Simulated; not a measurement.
# SiH$_{5}$SF: geometry relaxation

SiH$_{5}$SF, computed with RKS PBE0-D4/6-31G*.

It belongs to a series of runs on one base structure; here: end point A relaxed. Figures and captions count atoms from 1; the log counts them from 0 in places.

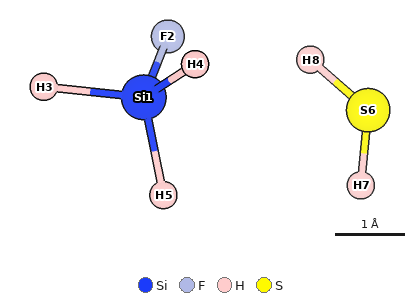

The input geometry (ball-and-stick view, seen at a tilt; atoms are numbered from 1 in the order of the input).

**Input file**
```yaml
crystal:
  periodic: [false, false, false]
  atoms:
    - { symbol: Si, position_ang: [0.273697, 0.051482, -0.098056] }
    - { symbol: F, position_ang: [0.157661, -0.141013, 1.4927] }
    - { symbol: H, position_ang: [1.724264, -0.005742, -0.431192] }
    - { symbol: H, position_ang: [-0.274443, 1.367856, -0.50138] }
    - { symbol: H, position_ang: [-0.417326, -1.063176, -0.791765] }
    - { symbol: S, position_ang: [-2.939812, 0.151634, 0.901402] }
    - { symbol: H, position_ang: [-3.172206, -1.159211, 0.710786] }
    - { symbol: H, position_ang: [-1.939634, -0.074631, 1.818004] }
basis:
  gaussian: { orbitals: "6-31G*" }
hamiltonian:
  xc: pbe0
  dispersion: d4
relax:
  f_tol: 0.03
  max_steps: 50
output:
  orbitals: {}
```

Hardware: 1 thread of Arm Neoverse V1, 24 GiB of memory available, shared host.

Launched with:
```bash
dft run input.yaml --threads 1 --pin off --max-ram 2048MiB --backend cpu --events-out ev --progress --plain --runs-dir out
```

**The program's output**
```
The last accepted step is kept in [file] (removed where the run ends without a failure and the disk answers)
Engine: dft, aarch64-unknown-linux-gnu
Functional definition: PBE0
  parameter a = 0.25
  parameter kappa = 0.804
  parameter beta = 0.06672455060314922
  exchange = (1 - a)*pbe_x(kappa = kappa, mu = beta*pi^2/3) + a*exact_x
  correlation = pbe_c(beta = beta)
657 factors; integrals over basis functions are off by at most 7.5e-4 eV
mean field evaluation 1: about -21500.0192 eV, gradient 2.7e1 eV
mean field evaluation 2: about -21499.2191 eV, gradient 3.7e1 eV
mean field evaluation 4: about -21501.2351 eV, gradient 7.4e-1 eV
mean field evaluation 8: about -21501.2511 eV, gradient 3.6e-3 eV
mean field -21501.25113328 eV, -790.1564050767 hartree, gradient 3.7e-5 eV, S^2 0.000000; 0 other end points of the search recorded, 0 dependent functions left out
the calculation of the forces begins
reference -21501.25115947 eV, -790.1564060391 hartree; 22, 22 occupied and 41, 41 virtual orbitals, 657 factors
relax step   1: F+E_penalty+E_count = -21501.35925894 eV  Δ(F+E_penalty+E_count) = +0.000e0 eV  max|allowed force component| = 6.459e-1 eV/Å  Δτ_max = 0.0000 Å  (23 SCF iters, accepted)
these checks for a lower state are left out or cut short: starts, cluster_reference, orbital_swaps, neighbouring_geometries, increment
657 factors; integrals over basis functions are off by at most 7.5e-4 eV
mean field evaluation 16: about -21501.3083 eV, gradient 1.1e-1 eV
mean field -21501.30839423 eV, -790.1585093776 hartree, gradient 1.4e-5 eV, S^2 0.000000; 0 other end points of the search recorded, 0 dependent functions left out
the calculation of the forces begins
reference -21501.30842079 eV, -790.1585103538 hartree; 22, 22 occupied and 41, 41 virtual orbitals, 657 factors
relax step   2: F+E_penalty+E_count = -21501.41050703 eV  Δ(F+E_penalty+E_count) = -5.125e-2 eV  max|allowed force component| = 3.080e-1 eV/Å  Δτ_max = 0.1941 Å  (26 SCF iters, accepted)
these checks for a lower state are left out or cut short: starts, cluster_reference, orbital_swaps, neighbouring_geometries, increment
657 factors; integrals over basis functions are off by at most 7.5e-4 eV
mean field -21501.31968034 eV, -790.1589241345 hartree, gradient 8.5e-6 eV, S^2 0.000000; 0 other end points of the search recorded, 0 dependent functions left out
the calculation of the forces begins
reference -21501.31970713 eV, -790.1589251193 hartree; 22, 22 occupied and 41, 41 virtual orbitals, 657 factors
relax step   3: F+E_penalty+E_count = -21501.41905307 eV  Δ(F+E_penalty+E_count) = -8.546e-3 eV  max|allowed force component| = 1.627e-1 eV/Å  Δτ_max = 0.0707 Å  (27 SCF iters, accepted)
these checks for a lower state are left out or cut short: starts, cluster_reference, orbital_swaps, neighbouring_geometries, increment
657 factors; integrals over basis functions are off by at most 7.5e-4 eV
mean field evaluation 32: about -21501.3222 eV, gradient 1.7e-4 eV
mean field -21501.32217056 eV, -790.1590156486 hartree, gradient 8.8e-6 eV, S^2 0.000000; 0 other end points of the search recorded, 0 dependent functions left out
the calculation of the forces begins
reference -21501.32219742 eV, -790.1590166356 hartree; 22, 22 occupied and 41, 41 virtual orbitals, 657 factors
relax step   4: F+E_penalty+E_count = -21501.42058343 eV  Δ(F+E_penalty+E_count) = -1.530e-3 eV  max|allowed force component| = 8.947e-2 eV/Å  Δτ_max = 0.0320 Å  (26 SCF iters, accepted)
these checks for a lower state are left out or cut short: starts, cluster_reference, orbital_swaps, neighbouring_geometries, increment
657 factors; integrals over basis functions are off by at most 7.6e-4 eV
mean field -21501.32476865 eV, -790.1591111264 hartree, gradient 8.9e-6 eV, S^2 0.000000; 0 other end points of the search recorded, 0 dependent functions left out
the calculation of the forces begins
reference -21501.32479557 eV, -790.1591121157 hartree; 22, 22 occupied and 41, 41 virtual orbitals, 657 factors
relax step   5: F+E_penalty+E_count = -21501.42195732 eV  Δ(F+E_penalty+E_count) = -1.374e-3 eV  max|allowed force component| = 7.411e-2 eV/Å  Δτ_max = 0.0659 Å  (26 SCF iters, accepted)
these checks for a lower state are left out or cut short: starts, cluster_reference, orbital_swaps, neighbouring_geometries, increment
657 factors; integrals over basis functions are off by at most 7.6e-4 eV
mean field -21501.32572819 eV, -790.1591463888 hartree, gradient 8.4e-6 eV, S^2 0.000000; 0 other end points of the search recorded, 0 dependent functions left out
the calculation of the forces begins
reference -21501.32575514 eV, -790.1591473795 hartree; 22, 22 occupied and 41, 41 virtual orbitals, 657 factors
relax step   6: F+E_penalty+E_count = -21501.42232187 eV  Δ(F+E_penalty+E_count) = -3.646e-4 eV  max|allowed force component| = 4.335e-2 eV/Å  Δτ_max = 0.0367 Å  (26 SCF iters, accepted)
these checks for a lower state are left out or cut short: starts, cluster_reference, orbital_swaps, neighbouring_geometries, increment
657 factors; integrals over basis functions are off by at most 7.6e-4 eV
mean field -21501.32624759 eV, -790.1591654767 hartree, gradient 8.3e-6 eV, S^2 0.000000; 0 other end points of the search recorded, 0 dependent functions left out
the calculation of the forces begins
reference -21501.32627456 eV, -790.1591664676 hartree; 22, 22 occupied and 41, 41 virtual orbitals, 657 factors
relax step   7: F+E_penalty+E_count = -21501.42253515 eV  Δ(F+E_penalty+E_count) = -2.133e-4 eV  max|allowed force component| = 2.163e-2 eV/Å  Δτ_max = 0.0420 Å  (26 SCF iters, accepted)
657 factors; integrals over basis functions are off by at most 7.6e-4 eV
mean field evaluation 64: about -21501.3262 eV, gradient 1.2e-2 eV
```

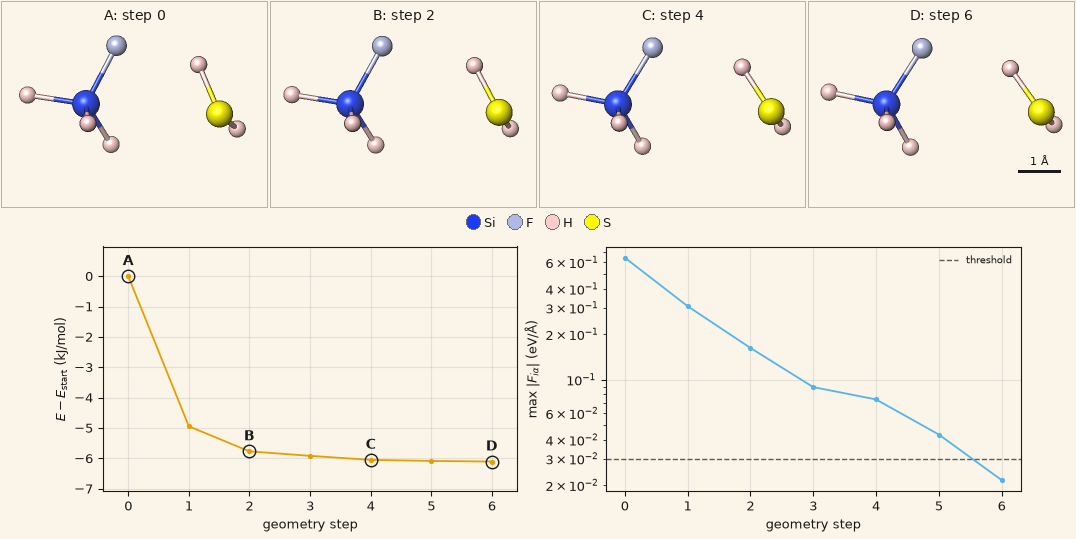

Frames of the relaxation (ball-and-stick view, seen at a tilt) above the curves, on which the letters mark them (the first geometry is step 0 here and step 1 in the log).

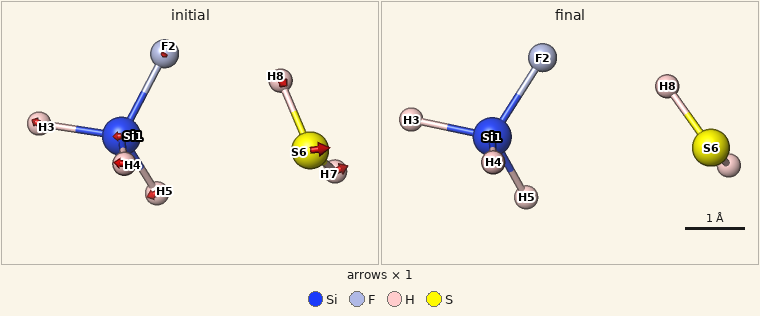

Before (left) and after (right) the relaxation, at one scale (ball-and-stick view, seen at a tilt). The red arrows give the displacements, at true length. Over 6 geometry steps the energy falls by 6.11 kJ/mol. The largest force component goes from 0.65 to 0.022 eV/Å. The largest move after the best rigid fit is that of S6, 0.36 Å. By element the largest moves are S 0.36 Å, H 0.26 Å, Si 0.16 Å, F 0.08 Å. Among the contacts that change: S6–H8 1.375 → 1.346 Å, Si1–F2 1.607 → 1.619 Å. (Atoms are counted from 1 in the order of the input.)

```
mean field -21501.32624759 eV, -790.1591654767 hartree, gradient 8.3e-6 eV, S^2 0.000000; 1 other end points of the search recorded, 0 dependent functions left out
the calculation of the forces begins
reference -21501.32627456 eV, -790.1591664676 hartree; 22, 22 occupied and 41, 41 virtual orbitals, 657 factors
Total energy: -21501.42256211 eV, -790.1627049700 hartree
Atom 0 at     0.418355     0.065293    -0.165724 Å, force    -0.005775    -0.006016     0.015026 eV/Å
Atom 1 at     0.171482    -0.164837     1.417257 Å, force     0.003122     0.003310    -0.017057 eV/Å
Atom 2 at     1.881273    -0.014316    -0.418649 Å, force    -0.001447    -0.000882     0.001355 eV/Å
Atom 3 at    -0.090456     1.404800    -0.551427 Å, force    -0.000978    -0.002161     0.000032 eV/Å
Atom 4 at    -0.281515    -1.002674    -0.924500 Å, force     0.003861     0.005655     0.000150 eV/Å
Atom 5 at    -3.248674     0.091419     1.077889 Å, force     0.019263    -0.021626     0.007748 eV/Å
Atom 6 at    -3.338395    -1.238796     0.894380 Å, force     0.001078     0.020246     0.004122 eV/Å
Atom 7 at    -2.099870    -0.013691     1.771274 Å, force    -0.019123     0.001474    -0.011375 eV/Å
Dipole moment:     0.222798    -0.190703    -0.186982 e Å
```

**Trajectory as extended XYZ (Å, eV, eV/Å), 7 frames, from step=1 to step=7**
```
8
Properties=species:S:1:pos:R:3:forces:R:3 step=1 energy=-21501.35926
Si    0.2737    0.0515   -0.0981    0.2234   0.0380  -0.5693
F     0.1577   -0.1410    1.4927    0.0649  -0.0600   0.4869
H     1.7243   -0.0057   -0.4312   -0.0010   0.0119   0.0080
H    -0.2744    1.3679   -0.5014    0.0145   0.0080   0.0044
H    -0.4173   -1.0632   -0.7918   -0.0045  -0.0046  -0.0086
S    -2.9398    0.1516    0.9014    0.3343  -0.0850   0.5427
H    -3.1722   -1.1592    0.7108    0.0144  -0.0128   0.0266
H    -1.9396   -0.0746    1.8180   -0.6459   0.1044  -0.4907
8
Properties=species:S:1:pos:R:3:forces:R:3 step=2 energy=-21501.41051
Si    0.3462    0.0521   -0.1285    0.1421   0.0290  -0.1757
F     0.2229   -0.1441    1.4675   -0.0627  -0.0258   0.1832
H     1.7957   -0.0008   -0.4577    0.0028   0.0001  -0.0381
H    -0.2104    1.3680   -0.5238   -0.0085   0.0043   0.0047
H    -0.3588   -1.0557   -0.8212   -0.0152  -0.0042   0.0016
S    -3.1084    0.1445    0.9974    0.2659  -0.3080   0.2256
H    -3.2162   -1.1769    0.7291   -0.0242   0.1981   0.0190
H    -2.0589   -0.0599    1.8376   -0.3002   0.1065  -0.2202
8
Properties=species:S:1:pos:R:3:forces:R:3 step=3 energy=-21501.41905
Si    0.3847    0.0563   -0.1445    0.0172  -0.0050  -0.0493
F     0.2292   -0.1436    1.4512   -0.0219  -0.0038   0.0566
H     1.8355   -0.0013   -0.4663   -0.0006   0.0036  -0.0121
H    -0.1739    1.3713   -0.5415    0.0120   0.0146   0.0039
H    -0.3261   -1.0444   -0.8438    0.0056  -0.0069  -0.0051
S    -3.1666    0.1303    1.0349    0.0947  -0.1627   0.0682
H    -3.2584   -1.1866    0.7528   -0.0037   0.1249   0.0259
H    -2.1122   -0.0548    1.8577   -0.1033   0.0353  -0.0880
8
Properties=species:S:1:pos:R:3:forces:R:3 step=4 energy=-21501.42058
Si    0.3942    0.0574   -0.1472    0.0019  -0.0058  -0.0246
F     0.2292   -0.1477    1.4479   -0.0240   0.0000   0.0255
H     1.8453   -0.0018   -0.4640    0.0093   0.0026  -0.0099
H    -0.1601    1.3756   -0.5405    0.0095   0.0099   0.0051
H    -0.3167   -1.0391   -0.8534    0.0041  -0.0038  -0.0019
S    -3.1934    0.1221    1.0504    0.0368  -0.0895   0.0188
H    -3.2752   -1.1941    0.7728   -0.0068   0.0676   0.0140
H    -2.1111   -0.0452    1.8344   -0.0308   0.0190  -0.0271
8
Properties=species:S:1:pos:R:3:forces:R:3 step=5 energy=-21501.42196
Si    0.4074    0.0615   -0.1593   -0.0173  -0.0063   0.0156
F     0.1872   -0.1525    1.4300    0.0115   0.0044  -0.0281
H     1.8667   -0.0072   -0.4362   -0.0011  -0.0026   0.0080
H    -0.1208    1.3902   -0.5559    0.0029  -0.0029   0.0034
H    -0.2929   -1.0236   -0.8938    0.0063   0.0084   0.0015
S    -3.2239    0.1042    1.0788    0.0087   0.0741   0.0179
H    -3.3089   -1.2119    0.8265    0.0073  -0.0641   0.0010
H    -2.1026   -0.0334    1.8103   -0.0182  -0.0110  -0.0193
8
Properties=species:S:1:pos:R:3:forces:R:3 step=6 energy=-21501.42232
Si    0.4140    0.0635   -0.1617   -0.0189  -0.0132   0.0264
F     0.1836   -0.1587    1.4254    0.0073   0.0077  -0.0365
H     1.8744   -0.0111   -0.4305   -0.0006   0.0009   0.0057
H    -0.1068    1.3972   -0.5518    0.0038  -0.0037   0.0023
H    -0.2879   -1.0137   -0.9060    0.0057   0.0093   0.0011
S    -3.2412    0.0972    1.0816    0.0142   0.0434   0.0116
H    -3.3233   -1.2251    0.8577    0.0016  -0.0401  -0.0005
H    -2.1007   -0.0220    1.7859   -0.0131  -0.0041  -0.0101
8
Properties=species:S:1:pos:R:3:forces:R:3 step=7 energy=-21501.42254
Si    0.4184    0.0653   -0.1657   -0.0058  -0.0060   0.0150
F     0.1715   -0.1648    1.4173    0.0031   0.0033  -0.0171
H     1.8813   -0.0143   -0.4186   -0.0014  -0.0009   0.0014
H    -0.0905    1.4048   -0.5514   -0.0010  -0.0022   0.0000
H    -0.2815   -1.0027   -0.9245    0.0039   0.0057   0.0001
S    -3.2487    0.0914    1.0779    0.0193  -0.0216   0.0077
H    -3.3384   -1.2388    0.8944    0.0011   0.0202   0.0041
H    -2.0999   -0.0137    1.7713   -0.0191   0.0015  -0.0114
```

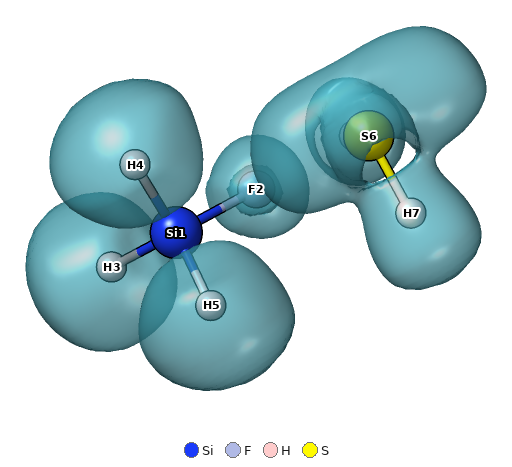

Isosurface of the ELF at 0.75 (cyan), seen at a tilt. Core shells and regions of very low density are left out. Along the contacts the grid gives the following. Si–F (1.62 Å): the ELF peaks at about 0.90 between the atoms.

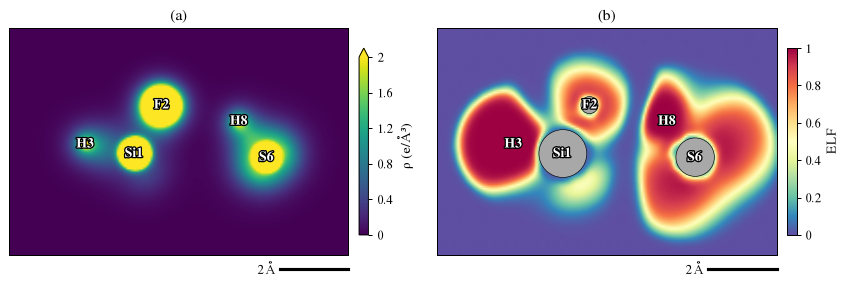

(a) electron density; (b) electron localisation function on the plane of atoms F2, Si1 and H3. Grey discs, where drawn, cover atomic cores. The section cuts through Si, F, H and S sites. S–H (1.35 Å): ρ is about 1.5 e/Å³ halfway; the ELF climbs to about 1 towards the hydrogen, as it does in any bond to H.

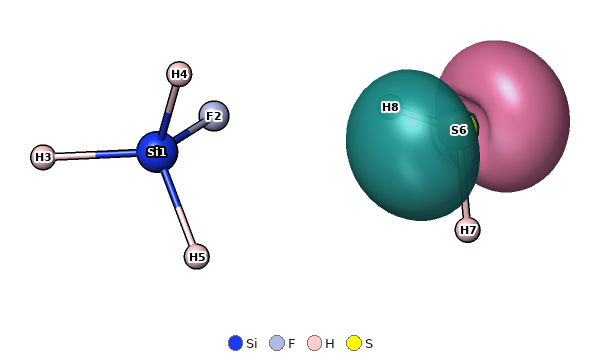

The HOMO at ±0.2 Å⁻³ᐟ² (teal and pink are the two phases), seen at a tilt. Its energy is −7.37 eV.

**Summary**

```tsv
quantity	value
outcome	converged
total energy	−21501.4226 eV
mean-field energy	−21501.3263 eV
largest force (length of the vector) at the end	0.030 eV/Å
wall time	19 s
peak memory	0.13 GiB
```
